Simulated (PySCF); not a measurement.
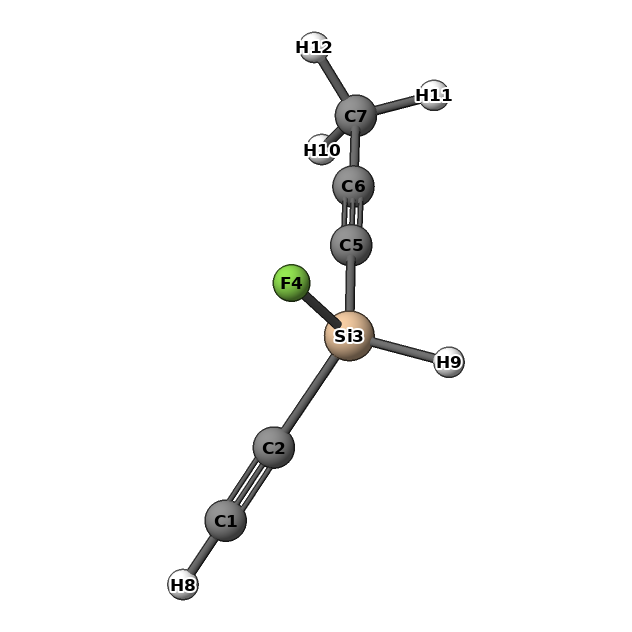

The questions are on Mulliken charges. The computed structure is the end point of a GFN2-xTB optimisation. No frequency run is at hand to confirm it as a minimum. Properties computed with PBE0/pcSseg-1, gas phase (PySCF 2.14.0).

List the Mulliken charges.

```
atom  value (e)
  C1      −0.14
  C2      −0.21
 Si3       1.02
  F4      −0.41
  C5      −0.47
  C6      −0.05
  C7      −0.16
  H8       0.07
  H9      −0.12
 H10       0.16
 H11       0.16
 H12       0.16
```

Mulliken values depend strongly on the basis set and can even reverse the polarity of a bond. The geometry is semi-empirical. Around Si such bond lengths and angles can be off by a tenth of an ångström or more and by several degrees, and values that hang on the shape move with them.

Cost: the PBE0/pcSseg-1 NMR shielding run behind this (12 atoms in its input) took 38 s (wall time) on one thread of Arm Neoverse N1, with a peak memory of 0.7 GiB. The host was shared, so the time is rough.
